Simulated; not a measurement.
# Quasiparticle gap of AsP (honeycomb bilayer), part 2 of 2

Aim: the quasiparticle gap of AsP (honeycomb bilayer), starting from PBE.

PBE, then G0W0 on it, plane waves, PAW. Known limits of the many-body steps: finite bands, screening cutoff and k mesh; no spin-orbit coupling in G0W0.

So far. Step 3 (Bands along the symmetry lines): Over mesh and path the gap is 0.546 eV, from k = (0.067, 0.067, 0.000) to k = (0.350, 0.000, 0.000). The least direct gap found is 1.459 eV, at k = (0.250, 0.000, 0.000). The program's warnings for this run: xc potential rough in thin density.

In doubt: masses and optical values from hybrid runs of this build are listed as unsure (in some of the runs), which bears on the screening that GW takes from such a start.

## 4. G0W0 on the 6×6×1 mesh

G0W0 replaces the xc potential by a self-energy built once from the orbitals of the start. Levels are corrected in the window of bands that the input names, at points of the mesh.

This step: G0W0 on PBE, plane waves, PAW; PAW set soft_1.

input.yaml

```yaml
crystal:
  lattice:
    - [3.4395743765, 0.0, 0.0]
    - [-1.7197871883, 2.9787587883, 0.0]
    - [0.0, 0.0, 34.2]
  atoms:
    - { symbol: P, position: [0.3333333333, 0.6666666667, 0.4578477812] }
    - { symbol: As, position: [0.6666666667, 0.3333333333, 0.4192466198] }
    - { symbol: P, position: [0.0, 0.0, 0.5807533802] }
    - { symbol: As, position: [0.6666666667, 0.3333333333, 0.5422745579] }
  periodic: [true, true, false]
kpoints:
  mp_grid: { grid: [6, 6, 1] }
hamiltonian:
  xc: pbe
  pseudopotentials: { kind: paw, paw: { folder: soft_1 } }
scf:
  occupations: { method: fixed }
  convergence: { dr2_threshold: 1.0e-10 }
gw:
  n_empty_bands: 516
  ecut_chi: 75.0
  qp_bands: [v2, c2]
  qp_kpoints: band_edges
  screening: { model: contour_deformation }
```

The run is started by

```console
dft run input.yaml --threads 4 --pin off --max-ram 17510MiB --backend cpu --events-out ev --progress --plain --runs-dir out
```

Numbers of over 12 decimals in the logs are rounded to 6 here.

The program printed:

```text
[...]
Crystal: 4 atoms, lattice volume = 350.402 Å³
Basis set: ecut = 420 eV, 6823 PW (Γ)
Bands: 24, of which v1, the nominal top of the filled ones, is band 20 counted from 1 (19 counted from 0)
Symmetry: 6 space group operations
[...]
k-points: 7 of 36 (time reversal used)
[...]
SCF iter   1: F=—  HF=-11223.512218 eV  |F-HF|=—  |Δ(HF+E_count)|=         —  Δρ=1.65e-2  dr2=1.31e0  ethr=3.10e-3  ⟨swp⟩=7.1  Hψ=843  notcnv=0  defer=14
[...]
SCF iter  15: F=-11223.317946 eV  HF=-11223.317946 eV  |F-HF|=5.82e-11  |Δ(HF+E_count)|=  4.55e-11  Δρ=2.77e-8  dr2=2.42e-11  ethr=1.00e-12  ⟨swp⟩=1.4  Hψ=381  notcnv=0
SCF 1 converged in 15 iterations: F = -11223.317946 eV  dr2 = 2.42e-11
[...]
G₀W₀ screening: q 1/7
[... further progress lines ...]
SCF converged after 15 iterations
Free energy (F): -11223.317946 eV
[...]
Internal energy: -11223.317946 eV  (E = F + TS)
E sigma→0 (E₀):  -11223.317946 eV
Fermi energy:    -4.984725 eV
[...]
--- Band table (eV; the first three rows and the last of 7) ---
  k-point 0: bands = [... 16 lower, -6.0249, -5.5680, -5.5680, -5.0046, -3.1605, -2.4619, -2.2662, -2.2662]
  k-point 1: bands = [... 16 lower, -6.7503, -6.7283, -6.2839, -4.9847, -3.3658, -2.8277, -1.5627, -1.1321]
  k-point 2: bands = [... 16 lower, -7.6910, -7.2196, -6.7190, -6.0380, -4.3306, -3.3405, -1.9451, -1.2738]
  k-point 6: bands = [... 16 lower, -8.2839, -7.9943, -7.4239, -7.2122, -4.0475, -3.4210, -1.3439, -0.8655]
--- G₀W₀: contour deformation, 7 samples at zero and on the imaginary axis and 2 off it, 36 q-points, 516 empty bands' worth ---
  eigenvalues of the whole cell's RPA ε∞ on this k-mesh (on a slab, of 1 + 4πα/V) = 1.2194, 4.7364, 4.7364; static W/v taken at q = 0 is 0.402114
  bands read: the sum over 536 bands ends inside a degenerate multiplet in 1 slot, whose members it reads at an even weight; the widest, k=0: bands 536 to 537 (counted from 1) at 1/2 each
  gw.qp_kpoints: band_edges: 6 of 7 stored k-points solved, in 1 pass; an edge of the gap read off the rows below is read off those points alone
    valence top: of the k-points left out ik 5 came nearest to being solved in a further pass, in band 20 (counted from 1, as in the quasiparticle table): it holds the edge there only if its correction is more favourable than any solved in that band by at least 1.520 eV; those differ by 0.038 eV
    conduction bottom: of the k-points left out ik 5 came nearest to being solved in a further pass, in band 21 (counted from 1, as in the quasiparticle table): it holds the edge there only if its correction is more favourable than any solved in that band by at least 0.996 eV; those differ by 0.301 eV
    ik  band        ε_KS         Σx   Σc(E_QP)       V_xc       Z   E_QP_lin       E_QP  E_QP is
     0    19     -5.5680   -16.5189     1.1287   -15.0361  0.7397    -5.9249    -5.9221  root
     0    20     -5.0046   -14.1939     0.8945   -12.8676  0.7357    -5.4406    -5.4363  root
     0    21     -3.1605   -10.1395    -3.9250   -14.6554  0.7456    -2.5650    -2.5695  root
     0    22     -2.4619   -10.0645    -4.0778   -14.7288  0.7427    -1.8664    -1.8754  root
     1    19     -6.2839   -16.3776     1.3514   -14.6399  0.7374    -6.6768    -6.6702  root
     1    20     -4.9847   -14.9385     0.9798   -13.5401  0.7334    -5.4073    -5.4034  root
     1    21     -3.3658    -9.0593    -3.7151   -13.2324  0.7424    -2.9009    -2.9078  root
     1    22     -2.8277    -8.9709    -3.7519   -13.1764  0.7357    -2.3725    -2.3742  root
     2    19     -6.7190   -15.3369     1.6094   -13.2601  0.7134    -7.1917    -7.1863  root
     2    20     -6.0380   -15.2658     1.3681   -13.4675  0.7178    -6.4724    -6.4682  root
     2    21     -4.3306    -8.5594    -3.3393   -12.2458  0.7519    -3.9811    -3.9836  root
     2    22     -3.3405    -8.5599    -3.6030   -12.5332  0.7453    -2.9653    -2.9704  root
     3    19     -7.5758   -16.5644     1.9160   -14.2037  0.7171    -8.0240    -8.0205  root
     3    20     -6.8787   -15.2222     1.6889   -13.0766  0.7074    -7.3411    -7.3354  root
     3    21     -4.0324    -8.4971    -3.5432   -12.3960  0.7497    -3.6732    -3.6767  root
     3    22     -3.6324    -8.1138    -3.6031   -12.0772  0.7517    -3.2689    -3.2720  root
     4    19     -6.4455   -15.0479     1.6235   -12.9219  0.7136    -6.9519    -6.9479  root
     4    20     -5.4716   -15.5039     1.2012   -13.8841  0.7263    -5.8939    -5.8902  root
     4    21     -2.8513    -8.8314    -3.6441   -12.8749  0.7318    -2.4514    -2.4520  root
     4    22     -2.4686    -8.4818    -3.8630   -12.7674  0.7283    -2.0417    -2.0460  root
     6    19     -7.4239   -15.8194     2.2137   -13.1316  0.6875    -7.9039    -7.8979  root
     6    20     -7.2122   -16.1220     1.8431   -13.8243  0.7115    -7.6713    -7.6668  root
     6    21     -4.0475    -7.5516    -3.3793   -11.2211  0.7457    -3.7552    -3.7572  root
     6    22     -3.4210    -7.7292    -3.4907   -11.5488  0.7446    -3.0898    -3.0922  root
```

Wall time 6.6 min (4 threads of Arm Neoverse V1, shared host); peak memory 5.6 GiB; 26 min of CPU time.

Numbers from this step:

```yaml
bands_summed: 536
plane_waves_in_the_screening_matrix: 559
q_points_in_the_mesh: 36
g0w0_gap_over_the_corrected_points: 1.420 eV
k_of_the_valence_top: 0, 0.1667, 0
k_of_the_conduction_bottom: 0, 0.3333, 0
starting_gap_on_the_mesh: 0.6541 eV
z_at_the_valence_top: 0.7334
z_at_the_conduction_bottom: 0.7519
least_direct_g0w0_gap_over_the_corrected_points: 2.485 eV
```

Over 6 of 7 irreducible mesh points the G0W0 gap is 1.420 eV, from k = (0.000, 0.167, 0.000) to k = (0.000, 0.333, 0.000). The PBE gap of this run on the mesh is 0.654 eV. The two states that bound the G0W0 gap lie that far apart at the start, so the correction of the gap is 1.420 − 0.654 = +0.766 eV.

Labels follow the order of the start: v1 is the top filled band, c1 the lowest empty one; levels that stay degenerate share a row, the window can cut a multiplet, doubted levels are not marked in this list, bands outside the window were not corrected, and the list may be a part of the corrected levels. The levels before and after the correction (eV, zero at the valence-band top of each column):

```
           conduction bottom  valence top
Kohn-Sham               0.65         0.00
     G0W0               1.42         0.00
```

```
                    level  occupation  energy (eV)
Kohn-Sham  (0 0.167 0) v2           2       -1.299
Kohn-Sham  (0 0.167 0) v1           2        0.000
Kohn-Sham  (0 0.167 0) c1           0        1.619
Kohn-Sham  (0 0.167 0) c2           0        2.157
Kohn-Sham  (0 0.333 0) v2           2       -1.734
Kohn-Sham  (0 0.333 0) v1           2       -1.053
Kohn-Sham  (0 0.333 0) c1           0        0.654
Kohn-Sham  (0 0.333 0) c2           0        1.644
     G0W0  (0 0.167 0) v2           2       -1.267
     G0W0  (0 0.167 0) v1           2        0.000
     G0W0  (0 0.167 0) c1           0        2.496
     G0W0  (0 0.167 0) c2           0        3.029
     G0W0  (0 0.333 0) v2           2       -1.783
     G0W0  (0 0.333 0) v1           2       -1.065
     G0W0  (0 0.333 0) c1           0        1.420
     G0W0  (0 0.333 0) c2           0        2.433
```

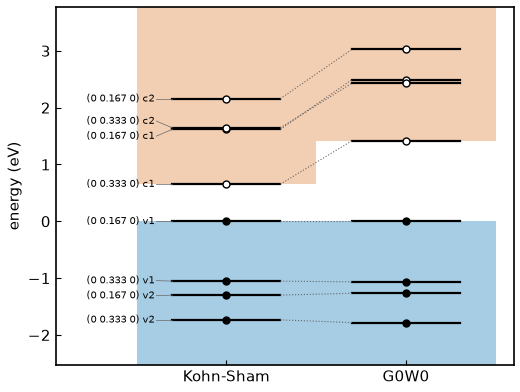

Levels before and after the correction. Shaded: valence and conduction bands. Filled marks are occupied levels, open marks empty ones.

The parts of the quasiparticle energy for the two states that bound the G0W0 gap, in eV on the run's own scale (QP = start + Σx + Σc − Vxc, with Σc at the quasiparticle energy):

```
             edge                      k  band   start       Σx      Σc      Vxc      Z      QP
      valence top  (0.000, 0.167, 0.000)    20  −4.985  −14.938   0.980  −13.540  0.733  −5.403
conduction bottom  (0.000, 0.333, 0.000)    21  −4.331   −8.559  −3.339  −12.246  0.752  −3.984
```

## 5. Spin-orbit coupling in PBE

This run has two-component orbitals with spin-orbit coupling.

This step: DFT, PBE with spin-orbit coupling, plane waves, PAW; PAW set soft_1.

input.yaml

```yaml
crystal:
  lattice:
    - [3.4395743765, 0.0, 0.0]
    - [-1.7197871883, 2.9787587883, 0.0]
    - [0.0, 0.0, 34.2]
  atoms:
    - { symbol: P, position: [0.3333333333, 0.6666666667, 0.4578477812] }
    - { symbol: As, position: [0.6666666667, 0.3333333333, 0.4192466198] }
    - { symbol: P, position: [0.0, 0.0, 0.5807533802] }
    - { symbol: As, position: [0.6666666667, 0.3333333333, 0.5422745579] }
  periodic: [true, true, false]
kpoints:
  mp_grid: { grid: [6, 6, 1] }
  band_path:
    path:
      - [0.0, 0.0, 0.0]
      - [0.5, 0.0, 0.0]
      - [0.3333333333, 0.3333333333, 0.0]
      - [0.0666666667, 0.0666666667, 0.0]
      - [0.35, 0.0, 0.0]
      - [0.25, 0.0, 0.0]
    npoints: 1
hamiltonian:
  xc: pbe
  pseudopotentials: { kind: paw_fr, paw: { folder: soft_1 } }
scf:
  occupations: { method: fermi_dirac, width: 0.02 }
  n_extra_bands: 10
magnetization:
  noncollinear: true
  spin_orbit: true
output:
  eigenvalues: true
  forces: true
  stress: true
```

The program printed:

```text
[...]
non-collinear run that drives no moment, with spin-orbit: no starting moment large enough to seed its density (crystal.atoms[].spin), no starting occupations that ask for one, no magnetisation constraint and no magnetic field, so the semilocal B_xc is pinned to zero
Crystal: 4 atoms, lattice volume = 350.402 Å³
Basis set: ecut = 420 eV, 6823 PW (Γ), exchange–correlation on 48×48×480 points (8 copies of the dense FFT grid, shifted against one another)
Bands: 50, of which v1, the nominal top of the filled ones, is band 40 counted from 1 (39 counted from 0)
Symmetry: 6 space group operations + 6 with time reversal
[...]
k-points: 7 of 36 (time reversal used)
Projection manifold: j_resolved (fully-relativistic pseudo-atomic orbitals)
[...]
SCF iter   1: F=—  HF=-11223.772329 eV  |F-HF|=—  |Δ(HF+E_count)|=         —  Δρ=1.66e-2  dr2=1.35e0  dr2_m=0.00e0 (ungated)  ethr=3.10e-3  |M|=0.00e0 ∫|m|=0.00e0 μB  |m|>n=0.0e0 m-floor=0.0e0 τ_xc=0.0e0  β_m=0.30  ⟨swp⟩=12.6  Hψ=2233  notcnv=0
[...]
spin=Noncollinear: Resta preconditioning applied to the charge; magnetization (m_x, m_y, m_z) channels mix plain (no charge-response kernel on spin).
SCF iter   2: F=—  HF=-11223.665057 eV  |F-HF|=—  |Δ(HF+E_count)|=   1.07e-1  Δρ=1.14e-2  dr2=7.01e-1  dr2_m=0.00e0 (ungated)  ethr=3.10e-3  |M|=0.00e0 ∫|m|=0.00e0 μB  |m|>n=0.0e0 m-floor=0.0e0 τ_xc=0.0e0  β_m=0.33  ⟨swp⟩=3.3  Hψ=501  notcnv=0  defer=36
[...]
SCF iter  10: F=-11223.577181 eV  HF=-11223.577181 eV  |F-HF|=1.11e-7  |Δ(HF+E_count)|=   3.87e-7  Δρ=2.81e-6  dr2=5.58e-8  dr2_m=0.00e0 (ungated)  ethr=2.50e-10  |M|=0.00e0 ∫|m|=0.00e0 μB  |m|>n=0.0e0 m-floor=0.0e0 τ_xc=0.0e0  ⟨swp⟩=21.1  Hψ=2312  notcnv=0
SCF 1 converged in 10 iterations: F = -11223.577181 eV  dr2 = 5.58e-8
[...]
SCF converged after 10 iterations
Magnetization: |M| = 0.0000 μB,  M = (+0.0000, +0.0000, +0.0000) μB
Absolute magnetization: 0.0000 μB (∫|m|)
  site 0: m = (+0.0000, +0.0000, +0.0000) μB, |m| = 0.0000 μB  (R = 0.98 Å)
  site 1: m = (+0.0000, +0.0000, +0.0000) μB, |m| = 0.0000 μB  (R = 0.98 Å)
  site 2: m = (+0.0000, +0.0000, +0.0000) μB, |m| = 0.0000 μB  (R = 0.98 Å)
  site 3: m = (+0.0000, +0.0000, +0.0000) μB, |m| = 0.0000 μB  (R = 0.98 Å)
Free energy (F): -11223.577181 eV
[...]
Internal energy: -11223.577181 eV  (E = F + TS)
E sigma→0 (E₀):  -11223.577181 eV
Entropy (-TS):   -0.000000 eV (-0.000 meV/atom)
Fermi energy:    -4.656333 eV
[...]
--- Forces (eV/Å), atoms counted from 1 ---
  atom   1  P     -0.00000000     0.00000000    -0.09953947
  atom   2  As    -0.00000000    -0.00000000    -0.06612927
  atom   3  P      0.00000000    -0.00000000     0.05749469
  atom   4  As     0.00000000     0.00000000     0.10818845
  max |Σ_I F_I| component: 1.44e-5 eV/Å
--- 2D stress c σ (N/m, compression-positive) ---
        2.081464       0.000000       0.000000
        0.000000       2.081464       0.000000
        0.000000       0.000000       0.000000
  P = ½ c Tr σ = 2.0815 N/m
--- Band table (eV; the first three rows and the last of 7) ---
  k-point 0: bands = [... 36 lower, -5.4994, -5.4994, -4.9965, -4.9965, -3.1631, -3.1631, -2.4716 (-2.4716°), -2.4716 (-2.4716°), ... 6 higher]
  k-point 1: bands = [... 36 lower, -6.2868, -6.2846, -5.0021, -4.9655, -3.3797, -3.3526, -2.8448, -2.8159, ... 6 higher]
  k-point 2: bands = [... 36 lower, -6.7348, -6.6968, -6.0631, -6.0108, -4.3484, -4.3111, -3.3609, -3.3224, ... 6 higher]
  k-point 6: bands = [... 36 lower, -7.4578, -7.3954, -7.2114, -7.2089, -4.0743, -4.0190, -3.4533, -3.3903, ... 6 higher]
  ° read free of the cell's end (the report's vacuum.weakly_bound_levels)
```

Run time: 18 s. Hardware: 4 threads; peak memory 1.6 GiB.

This step gave:

* gap: 0.5173 eV
* valence top at: k = (0.067, 0.067, 0.000)
* conduction bottom at: k = (0.350, 0.000, 0.000)
* least direct gap: 1.420 eV
* cell height: 34.2 Å
* thickness between outer atoms: 5.524 Å
* ionisation potential (top face): 5.360 eV
* electron affinity (top face): 4.842 eV

Over mesh and listed points the gap is 0.517 eV, from k = (0.067, 0.067, 0.000) to k = (0.350, 0.000, 0.000). The least direct gap found is 1.420 eV, at k = (0.250, 0.000, 0.000). PBE+SOC against PBE: 0.517 − 0.546 = −0.029 eV, with the same mesh, set of files (read in its fully relativistic form for the spin-orbit run) and cutoff, and both edges at the same k points. The spin-orbit run sees mesh and listed points alone, so its gap is an upper bound: the coupling can move an edge off these points, the more so as this crystal has no centre of inversion, and the change over the zone, its sign included where it is small, is not known.

## 6. The runs together

Each gap is the least one over the points named; times are wall times on shared hosts, not benchmarks. A G0W0 time includes the run's own self-consistent start. Runs with listed points see these and the mesh alone, so an edge that moves elsewhere is missed. Rows marked * are further runs, not shown as steps, whose inputs differ from the G0W0 step on the same start in the columns given; solver thresholds can differ too.

```
    level   mesh       files, cutoff  bands summed, screening                          points  gap (eV)            valence top      conduction bottom  least direct gap (eV)     time
      PBE  6×6×1  soft_1 PAW, 420 eV                        -                   mesh and path     0.546  (0.067, 0.067, 0.000)  (0.350, 0.000, 0.000)                  1.459    4.8 s
  PBE+SOC  6×6×1  soft_1 PAW, 420 eV                        -          mesh and listed points     0.517  (0.067, 0.067, 0.000)  (0.350, 0.000, 0.000)                  1.420     18 s
G0W0@PBE*  6×6×1  soft_1 PAW, 420 eV               228, 41 eV  6 of 7 irreducible mesh points     1.308  (0.000, 0.167, 0.000)  (0.000, 0.333, 0.000)                  2.397     70 s
 G0W0@PBE  6×6×1  soft_1 PAW, 420 eV               536, 75 eV  6 of 7 irreducible mesh points     1.420  (0.000, 0.167, 0.000)  (0.000, 0.333, 0.000)                  2.485  6.6 min
```

## 7. What came out

- PBE gap over mesh and path: 0.546 eV, from k = (0.067, 0.067, 0.000) to k = (0.350, 0.000, 0.000)
- G0W0@PBE gap over 6 of 7 irreducible mesh points: 1.420 eV, from k = (0.000, 0.167, 0.000) to k = (0.000, 0.333, 0.000)
- PBE+SOC gap over mesh and listed points: 0.517 eV
- GW settings: 6×6×1 mesh, 516 empty bands, screening to 75 eV, PAW set soft_1 files
- known limits: finite bands, screening cutoff and k mesh; no spin-orbit coupling in G0W0

In words: Over 6 of 7 irreducible mesh points the G0W0 gap is 1.420 eV, from k = (0.000, 0.167, 0.000) to k = (0.000, 0.333, 0.000). The PBE gap of this run on the mesh is 0.654 eV. The two states that bound the G0W0 gap lie that far apart at the start, so the correction of the gap is 1.420 − 0.654 = +0.766 eV. The valence state moves by −5.403 − (−4.985) = −0.418 eV and the conduction state by −3.984 − (−4.331) = +0.347 eV, on the run's own scale; with 228 bands the edge states move by −0.107 and +0.547 eV, so the split between the edges depends on the bands and cutoff. Over mesh and path, PBE puts the valence top at k = (0.067, 0.067, 0.000) and conduction bottom at k = (0.350, 0.000, 0.000), where no G0W0 correction was computed. The G0W0 gap over the whole zone is therefore not known from this run; at its settings it can only be equal to or under the 1.420 eV found, and no correction is carried over from another point. For the start itself the gap is 0.546 eV over mesh and path and 0.654 eV on the mesh of the G0W0 run. From 228 bands and 41 eV to 536 bands and 75 eV the gap moves by 1.420 − 1.308 = +0.112 eV; bands and screening cutoff rise together, so their parts are not told apart. Two runs can't test a law of convergence, so the limit is not known. G0W0 on other starts in this series, not shown as steps and not all at these settings: 1.654 eV on HSE06 (6×6×1, soft_1 PAW, 260 bands, 45 eV). PBE+SOC against PBE: 0.517 − 0.546 = −0.029 eV, with the same mesh, set of files (read in its fully relativistic form for the spin-orbit run) and cutoff, and both edges at the same k points. The spin-orbit run sees mesh and listed points alone, so its gap is an upper bound: the coupling can move an edge off these points, the more so as this crystal has no centre of inversion, and the change over the zone, its sign included where it is small, is not known. What spin-orbit coupling does to the G0W0 levels was not computed, so no sum with the G0W0 gap is formed. The G0W0 runs are scalar-relativistic. No pair of G0W0 runs that differ in the mesh alone is shown (6×6×1 is a supercell whose nearest images lie 21 Å apart), so the error from the mesh is not known here. G0W0 is shown with one set of atomic data (soft_1 PAW), so the error from the files is not known here.

[Paths, hosts, dates, memory and timing lines, banners, echoed tables and standing remarks are left out of the program output.]

[Logs are printed without paths, hosts, clocks, repeated set-up lines and the standing remarks that a program may print on its own settings, such as how far it seeks lower states.]

[Runs of the session that timed out or met a known fault of the program may be left out.]

[Cells called generated may have been cut or substituted from an entry of the Crystallography Open Database or the Materials Project.]

[Hosts, paths, dates, database ids (printed as entryN), source tags and the programs' standing remarks are cut or masked in the printed files.]
